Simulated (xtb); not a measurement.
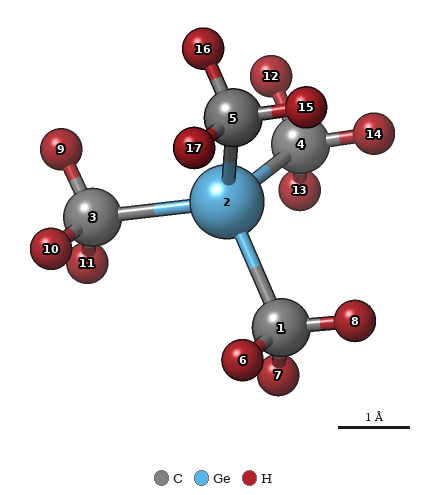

*The starting structure (ball-and-stick view, seen at a tilt; atoms are numbered from 1 in the order of the input). Sticks mark near contacts.*

Bond lengths as drawn: C–Ge 1.99 Å and C–H 1.09 Å.

# Geometry relaxation, with input and output: C4H12Ge (part 1 of 3)

- system: C4H12Ge, SMILES [CH3][Ge]([CH3])([CH3])[CH3]
- method: GFN1-xTB (xtb 6.7.1 later snapshot)

The geometry comes from this level: GFN2-xTB.

Input (coord):
```
$coord
     -0.698990796238      1.376854454402     -3.423333361066  c
      0.001266116503     -0.001266116503     -0.000604712360  ge
      3.642843947702      0.439191248624      0.806062678459  c
     -0.872713318875     -3.652651626289      0.080653510999  c
     -2.070402839401      1.835982313641      2.536579377085  c
     -0.249765101892      3.377469708021     -3.510789886113  h
      0.424073439627      0.409333575855     -4.842593269705  h
     -2.678951343314      1.146629120639     -3.911789769759  h
      4.070299997093     -0.292737473966      2.675001815714  h
      4.163917029307      2.423762727445      0.765093416077  h
      4.816760713581     -0.555844042297     -0.551459877688  h
     -0.463058489578     -4.460660722657      1.922134927663  h
      0.202408565209     -4.692133275662     -1.325094855849  h
     -2.868207414696     -3.932954702355     -0.309385961124  h
     -4.072435387614      1.606059336058      2.148618603700  h
     -1.703304642431      1.129772763608      4.428157433313  h
     -1.643721577722      3.843136019651      2.512749930654  h
$end
```

Launch command:
```bash
xtb coord --chrg 0 --gfn 1 --opt vtight | tee coord.out
```

What the program printed:
```
* xtb version 6.7.1
   ID    Z sym.   atoms
    1    6 c      1, 3-5
    2   32 ge     2
    3    1 h      6-17

           -------------------------------------------------
          |                Calculation Setup                |
           -------------------------------------------------

          program call               : xtb coord --chrg 0 --gfn 1 --opt vtight
          coordinate file            : coord
          omp threads                :                     1

           -------------------------------------------------
          |                 G F N 1 - x T B                 |
           -------------------------------------------------

      * Hamiltonian:
        H0-scaling (s, p, d)           1.850000    2.250000    2.000000
        zeta-weighting                 0.000000
      * Dispersion:
        s8                             2.400000
        a1                             0.630000
        a2                             5.000000
        s9                             0.000000
      * Repulsion:
        kExp                           1.500000
        rExp                           1.000000
      * Coulomb:
        alpha                          2.000000
        third order                    atomic
        anisotropic                    false
      * Halogen bond correction:
        rad-scale                      1.300000
        damping                        0.440000

          ...................................................
          :                      SETUP                      :
          :.................................................:
          :  # basis functions                  50          :
          :  # atomic orbitals                  49          :
          :  # shells                           35          :
          :  # electrons                        32          :
          :  # halogen bonds                     0          :
          :  max. iterations                   250          :
          :  Hamiltonian                  GFN1-xTB          :
          :  restarted?                      false          :
          :  GBSA solvation                  false          :
          :  PC potential                    false          :
          :  electronic temp.          300.0000000     K    :
          :  accuracy                    1.0000000          :
          :  -> integral cutoff          0.2500000E+02      :
          :  -> integral neglect         0.1000000E-07      :
          :  -> SCF convergence          0.1000000E-05 Eh   :
          :  -> wf. convergence          0.2000000E-04 e    :
          :  Broyden damping             0.4000000          :
          :  net charge                          0          :
          :  unpaired electrons                  0          :
          ...................................................

 iter      E             dE          RMSdq      gap      omega  full diag
   1    -16.7432160 -0.167432E+02  0.736E+00    7.25       0.0  T
   2    -16.7254709  0.177451E-01  0.447E+00    7.35       1.0  T
   3    -16.2717428  0.453728E+00  0.333E+00    7.46       1.0  T
   4    -16.7682767 -0.496534E+00  0.991E-01    7.39       1.0  T
   5    -16.7992914 -0.310146E-01  0.304E-01    7.36       1.0  T
   6    -16.8009779 -0.168650E-02  0.659E-02    7.36       1.0  T
   7    -16.8010284 -0.505590E-04  0.510E-02    7.36       1.0  T
   8    -16.8011006 -0.722266E-04  0.116E-02    7.36       2.1  T
   9    -16.8011046 -0.399430E-05  0.235E-03    7.36      10.3  T
  10    -16.8011048 -0.166228E-06  0.192E-06    7.36   12604.4  T
  11    -16.8011048  0.177636E-13  0.287E-07    7.36   84385.3  T

   *** convergence criteria satisfied after 11 iterations ***

         #    Occupation            Energy/Eh            Energy/eV
      -------------------------------------------------------------
         1        2.0000           -0.6448507             -17.5473
       ...           ...                  ...                  ...
        10        2.0000           -0.5152314             -14.0202
        11        2.0000           -0.5068672             -13.7926
        12        2.0000           -0.5068373             -13.7917
        13        2.0000           -0.5068277             -13.7915
        14        2.0000           -0.4335028             -11.7962
        15        2.0000           -0.4334564             -11.7950
        16        2.0000           -0.4334124             -11.7938 (HOMO)
        17                         -0.1629746              -4.4348 (LUMO)
        18                         -0.1379849              -3.7548
        19                         -0.1379537              -3.7539
        20                         -0.1362212              -3.7068
        21                         -0.1361877              -3.7059
       ...                                ...                  ...
        49                          0.6070468              16.5186
      -------------------------------------------------------------
                  HL-Gap            0.2704378 Eh            7.3590 eV
             Fermi-level           -0.2981935 Eh           -8.1143 eV

 SCC (total)                   0 d,  0 h,  0 min,  0.014 sec
 SCC setup                      ...        0 min,  0.000 sec (  0.751%)
 Dispersion                     ...        0 min,  0.000 sec (  0.365%)
 classical contributions        ...        0 min,  0.000 sec (  0.106%)
 integral evaluation            ...        0 min,  0.003 sec ( 21.485%)
 iterations                     ...        0 min,  0.005 sec ( 32.258%)
 molecular gradient             ...        0 min,  0.006 sec ( 43.696%)
 printout                       ...        0 min,  0.000 sec (  1.235%)

         :::::::::::::::::::::::::::::::::::::::::::::::::::::
         ::                     SUMMARY                     ::
         :::::::::::::::::::::::::::::::::::::::::::::::::::::
         :: total energy             -16.575691800049 Eh    ::
         :: gradient norm              0.021746975410 Eh/a0 ::
         :: HOMO-LUMO gap              7.358987702902 eV    ::
         ::.................................................::
         :: SCC energy               -16.801104798247 Eh    ::
         :: -> electrostatic           0.011454842258 Eh    ::
         :: repulsion energy           0.231454060181 Eh    ::
         :: dispersion energy         -0.006041061982 Eh    ::
         :: halogen bond corr.         0.000000000000 Eh    ::
         :: add. restraining           0.000000000000 Eh    ::
         :: total charge               0.000000000000 e     ::
         :::::::::::::::::::::::::::::::::::::::::::::::::::::

      -----------------------------------------------------------
     |                   =====================                   |
     |                        A N C O P T                        |
     |                   =====================                   |
     |               Approximate Normal Coordinate               |
     |                Rational Function Optimizer                |
      -----------------------------------------------------------

          ...................................................
          :                      SETUP                      :
          :.................................................:
          :   optimization level         verytight          :
          :   max. optcycles                   340          :
          :   ANC micro-cycles                  20          :
          :   degrees of freedom                45          :
          :.................................................:
          :   RF solver                   davidson          :
          :   write xtbopt.log                true          :
          :   linear?                        false          :
          :   energy convergence         0.1000000E-06 Eh   :
          :   grad. convergence          0.2000000E-03 Eh/α :
          :   maximum RF displ.          1.0000000          :
          :   Hlow (freq-cutoff)         0.1000000E-01      :
          :   Hmax (freq-cutoff)         5.0000000          :
          :   S6 in model hess.         20.0000000          :
          ...................................................

generating ANC from exact Hessian ...
Using Lindh-Hessian (1995)
 Shifting diagonal of input Hessian by    8.4772495064304679E-003
 Lowest  eigenvalues of input Hessian
    0.000000    0.000000    0.000000    0.000000    0.000000    0.000000
    0.010000    0.010002    0.011430    0.011430    0.011431    0.011454
    0.011496    0.011496    0.011497    0.030537    0.030546    0.030550
 Highest eigenvalues
    1.079318    1.083429    1.083696    1.083771    1.083833    1.083933

........................................................................
.............................. CYCLE    1 ..............................
........................................................................

 iter      E             dE          RMSdq      gap      omega  full diag
   1    -16.8011048 -0.168011E+02  0.246E-08    7.36       0.0  T
   2    -16.8011048  0.142109E-13  0.179E-08    7.36  100000.0  T
   3    -16.8011048 -0.355271E-14  0.972E-09    7.36  100000.0  T
     SCC iter.                  ...        0 min,  0.001 sec
     gradient                   ...        0 min,  0.006 sec
 * total energy  :   -16.5756918 Eh     change        0.2131628E-13 Eh
   gradient norm :     0.0217470 Eh/α   predicted     0.0000000E+00 (-100.00%)
   displ. norm   :     0.0316235 α      lambda       -0.6531171E-03
   maximum displ.:     0.0286018 α      in ANC's #34, #30, #9, ...

........................................................................
.............................. CYCLE    2 ..............................
........................................................................

 iter      E             dE          RMSdq      gap      omega  full diag
   1    -16.7965413 -0.167965E+02  0.259E-02    7.44       0.0  T
   2    -16.7965392  0.209166E-05  0.232E-02    7.44       1.0  T
   3    -16.7965440 -0.486453E-05  0.106E-02    7.44       2.3  T
   4    -16.7965462 -0.211139E-05  0.171E-03    7.44      14.2  T
   5    -16.7965462 -0.119617E-07  0.825E-05    7.44     294.1  T
   6    -16.7965462 -0.738680E-10  0.285E-05    7.44     851.9  T
     SCC iter.                  ...        0 min,  0.002 sec
     gradient                   ...        0 min,  0.006 sec
 * total energy  :   -16.5761384 Eh     change       -0.4466049E-03 Eh
   gradient norm :     0.0077817 Eh/α   predicted    -0.3268835E-03 ( -26.81%)
   displ. norm   :     0.0212817 α      lambda       -0.1439214E-03
   maximum displ.:     0.0161468 α      in ANC's #34, #30, #18, ...

........................................................................
.............................. CYCLE    3 ..............................
........................................................................

 iter      E             dE          RMSdq      gap      omega  full diag
   1    -16.7945466 -0.167945E+02  0.148E-02    7.49       0.0  T
   2    -16.7945450  0.164227E-05  0.160E-02    7.49       1.5  T
   3    -16.7945500 -0.501661E-05  0.816E-03    7.49       3.0  T
   4    -16.7945500 -0.213042E-07  0.941E-04    7.49      25.8  T
   5    -16.7945500 -0.775920E-08  0.770E-05    7.49     314.9  T
   6    -16.7945500 -0.362128E-10  0.256E-05    7.49     948.7  T
     SCC iter.                  ...        0 min,  0.002 sec
     gradient                   ...        0 min,  0.006 sec
 * total energy  :   -16.5762094 Eh     change       -0.7097848E-04 Eh
   gradient norm :     0.0002751 Eh/α   predicted    -0.7199449E-04 (   1.43%)
   displ. norm   :     0.0057249 α      lambda       -0.3936181E-06
   maximum displ.:     0.0029328 α      in ANC's #9, #7, #18, ...

........................................................................
.............................. CYCLE    4 ..............................
........................................................................

 iter      E             dE          RMSdq      gap      omega  full diag
   1    -16.7947696 -0.167948E+02  0.123E-03    7.50       0.0  T
   2    -16.7947696 -0.818845E-08  0.572E-04    7.50      42.4  T
   3    -16.7947696 -0.157769E-08  0.568E-04    7.50      42.7  T
   4    -16.7947696 -0.106284E-07  0.151E-04    7.50     160.8  T
   5    -16.7947696 -0.699885E-12  0.220E-05    7.50    1102.1  T
     SCC iter.                  ...        0 min,  0.002 sec
     gradient                   ...        0 min,  0.006 sec
 * total energy  :   -16.5762096 Eh     change       -0.2139785E-06 Eh
   gradient norm :     0.0001464 Eh/α   predicted    -0.1957977E-06 (  -8.50%)
   displ. norm   :     0.0052647 α      lambda       -0.1878980E-06
   maximum displ.:     0.0034923 α      in ANC's #9, #7, #6, ...

........................................................................
.............................. CYCLE    5 ..............................
........................................................................
```

Time and hardware: the xtb run behind this (17 atoms in its input) needed 0.16 s of wall time on one thread of Arm Neoverse V1. The host was shared with other jobs, which can slow a run.
